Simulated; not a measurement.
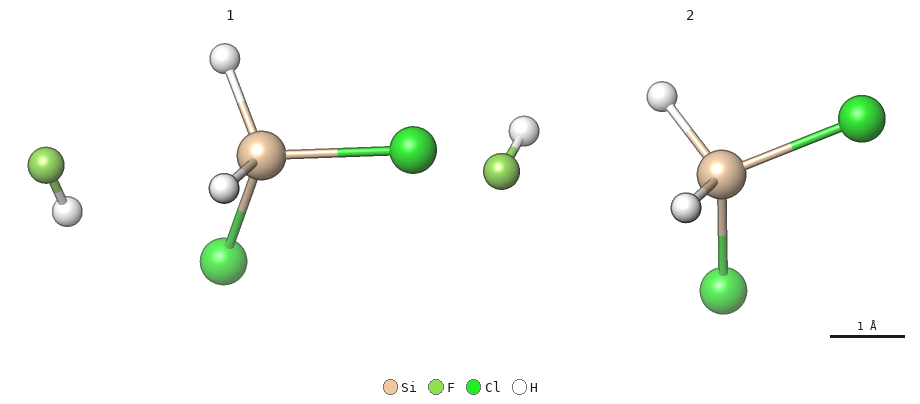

Two geometries of SiH3Cl2F, drawn at one scale. One is the start of a relaxation, the other its converged end. Style: ball-and-stick. Shown at a tilt.

Method: RKS PBE0-D4/def2-SVP. Set-up: no spin polarisation; force threshold 0.03 eV/Å; at most 50 steps.

Which one is relaxed?

Answer. Structure 1 is the relaxed one. The run was meant to prepare an end point of a later path (reaction) calculation, from a guessed geometry; whether the relaxed structure still is that end point isn't judged here. The atom that moves furthest after the best rigid fit is an H atom (1.10 Å). Largest moves by element: H 1.10 Å, Cl 0.67 Å, Si 0.27 Å, F 0.19 Å. Among the contacts that change: Cl–Si 2.054 → 2.086 Å, H–Si 1.447 → 1.478 Å, F–H 0.910 → 0.929 Å. Bond angles that change, for instance: Cl–Si–Cl 109.7° → 107.4°, H–Si–H 113.3° → 115.5°. Over 18 accepted moves (22 points after the start) the energy falls by 0.192 eV. Largest force component: 0.65 eV/Å at the start, 0.0081 eV/Å at the end. The line search rejected the trial steps at points 2, 8, 14, 18 of the run, counted from 0. The run took 17 s on 2 threads of AMD EPYC 9R45 96-Core Processor (Zen 5), on a shared host, peak memory 0.19 GiB.
